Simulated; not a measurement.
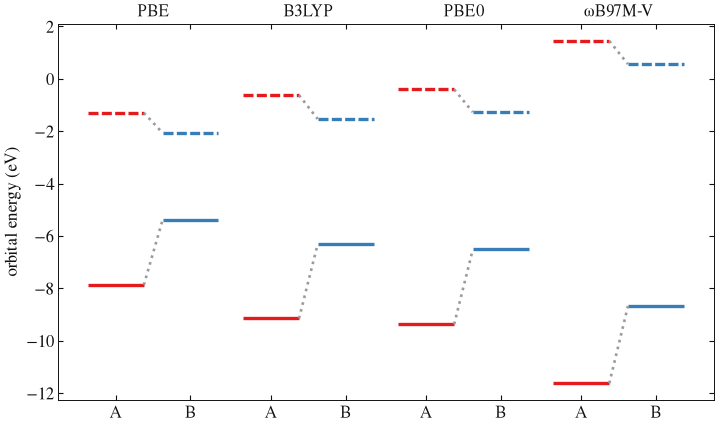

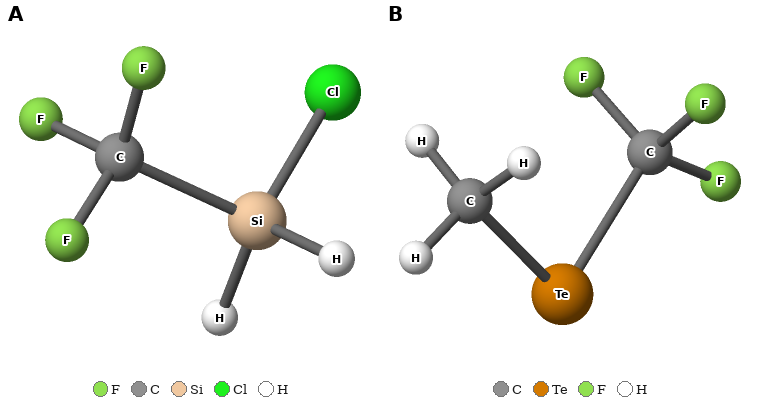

One change: A, CH₂ClF₃Si (SMILES FC(F)(F)[SiH2]Cl), becomes B, C₂H₃F₃Te (SMILES C[Te]C(F)(F)F). SiH₂Cl (bound through Si) on C is replaced by CH₃Te (bound through Te). HOMO (solid) and LUMO (dashed) computed in def2-TZVPP at PBE0-D4/def2-TZVP geometries, both minima by their frequencies, gas phase. Empty levels above zero depend strongly on the basis.

**What does the change do to HOMO and LUMO?**

PBE: the HOMO rises by 2.47 eV, the LUMO falls by 0.76 eV, and the separation goes from 6.57 to 3.34 eV. B3LYP: the HOMO rises by 2.83 eV, the LUMO falls by 0.91 eV, and the separation goes from 8.53 to 4.78 eV. PBE0: the HOMO rises by 2.85 eV, the LUMO falls by 0.87 eV, and the separation goes from 8.96 to 5.24 eV. ωB97M-V: the HOMO rises by 2.95 eV, the LUMO falls by 0.89 eV, and the separation goes from 13.07 to 9.24 eV.

**Do the functionals agree on the effect?**

They agree on the direction for both levels; the HOMO shift lies between 2.47 and 2.95 eV and the LUMO shift between −0.91 and −0.76 eV, while the separations themselves differ by up to 6.5 eV between functionals.

Note: core potentials past krypton; spin-orbit coupling is left out, and with Te it can shift these values.
